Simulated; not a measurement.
# A thicker film of CdS (110) from two thinner ones

In a field along its normal an insulating film takes a dipole p. Written as a length, p/(ε₀AE), it should grow by 1 − 1/ε for each ångström added.

Set-up. Plane waves with PAW datasets (the program's set soft_2), PBEsol; zincblende films relaxed at a bulk in-plane lattice constant near the measured one, then held in weak fields of both signs with a dipole correction (A is the cell's area, E the outer field).

| run | distance between the outer atoms (Å) | p/(ε₀AE) (Å) |
| --- | --- | --- |
| 5 units | 8.545 | 8.915 |
| 8 units | 14.748 | 14.125 |
| 12 units | 22.989 | ? |

**Question.** What value belongs in the row marked “?”, and how far can the other rows tell?

Two rows fix a line: slope = (14.125 − 8.915) / (14.748 − 8.545) = 0.8399, intercept 1.7381. That slope means ε = 1/(1 − 0.8399) = 6.25. At 22.989 it gives 0.8399 × 22.989 + 1.7381 = 21.047 Å, beyond the rows fitted. Rounding of the rows alone allows about ±0.003 Å there; two rows can't show whether the line holds.

The run itself gives 21.096 Å: a miss of +0.049 Å, or 0.2 % of the value. The length is met to within 1 %, though ε is more sensitive than the length: the two thickest films give ε = 6.49.

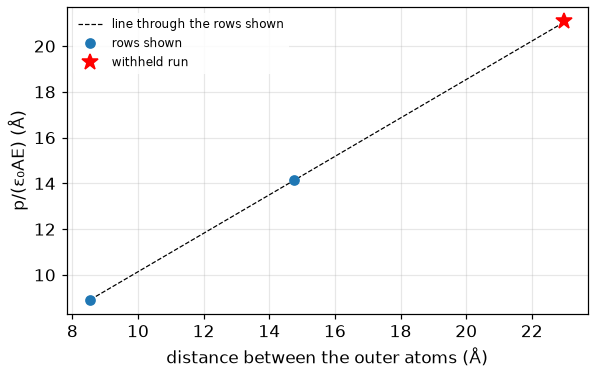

The fit and the withheld run.

Caveats: This is the electronic response alone. A unit is one step of the cut along the normal (a plane, a pair of planes or a cell), and the layers relax along it, away from their bulk spacing where the functional's lattice constant differs from the one held.

Wall times in the study that this comes from, which may hold more runs than are used here (PBEsol, CdS, k-mesh 6×6×1, cutoff 420 eV), all on 4 threads of Arm Neoverse V1, shared host:

| run | atoms | runs | wall time |
| --- | --- | --- | --- |
| relaxation of atoms | 10 | 3 | 71 s to 1.9 min each |
| SCF | 10 | 3 | 30 to 33 s each |
| relaxation of atoms | 16 | 1 | 5.2 min |
| SCF | 16 | 3 | 79 to 91 s each |
| relaxation of atoms | 24 | 3 | 6.6 to 11 min each |
| SCF and DOS | 24 | 1 | 2.8 min |
| SCF | 24 | 2 | 3.1 min each |
